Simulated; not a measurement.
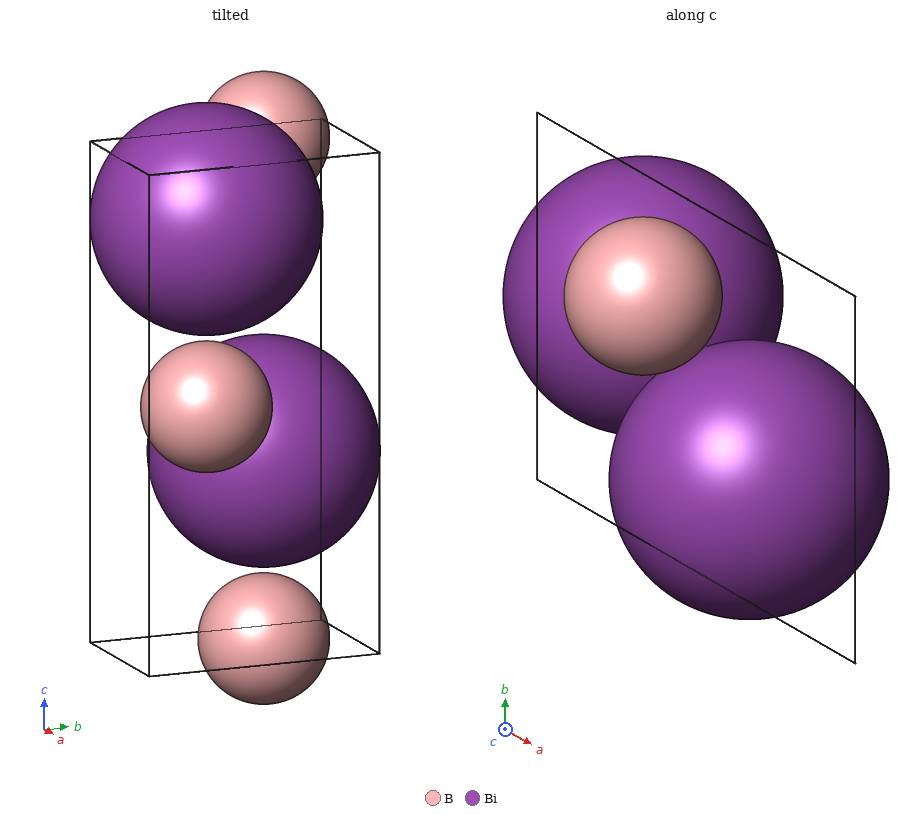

Space-filling drawing of the structure, looking slightly off an axis and along the c axis. The conventional unit cell is drawn as a box.

BiB, wurtzite, space group P6_3mc (No. 186), a = 3.866 Å, b = 3.866 Å, c = 6.375 Å, α = 90.00°, β = 90.00°, γ = 120.00°. The initial geometry was a structure type filled with these elements by a generator (whether the compound takes this form wasn't checked). Earlier steps of the study may have refined or changed the cell and positions. It went into a calculation with the program.

This one geometry was computed with an electronic-structure code (DFT, plane waves, PAW) at three levels of theory: r2SCAN, PBE and HSE06. It was relaxed beforehand with r2SCAN.

Question: Which level gives the highest pressure at this volume, and what does that say about its equilibrium volume?

Answer: Highest: PBE (1.3 GPa), which points to the largest equilibrium volume. Lowest, with the smallest volume: HSE06 (-1.7 GPa). Levels within 0.5 GPa of each other can't be told apart.

Question: How does the band gap change with the level of theory?

Answer: PBE: a gap of 0.09 eV, direct; r2SCAN: a gap of 0.20 eV, direct; HSE06: a gap of 0.59 eV, direct.

Question: Collect the results in a table.

Answer:
| level | cutoff (eV) | k-mesh of the run's cell | gap (eV) | pressure (GPa) |
| --- | --- | --- | --- | --- |
| r2SCAN | 500 | 12×12×4 | 0.20 | 0.0 |
| PBE | 420 | 12×12×4 | 0.09 | 1.3 |
| HSE06 | 420 | 6×6×4 | 0.59 | -1.7 |

Gaps are taken on the k-mesh, the band path or extra points of each run.

Wall time of the runs with 4 atoms in the input: PBE single point, 4.6 s; r2SCAN single point, 11 s; HSE06 single point, 98 s. They ran on 2 threads (processor not recorded). The times give a sense of scale, and aren't a controlled comparison. The program was a development build.
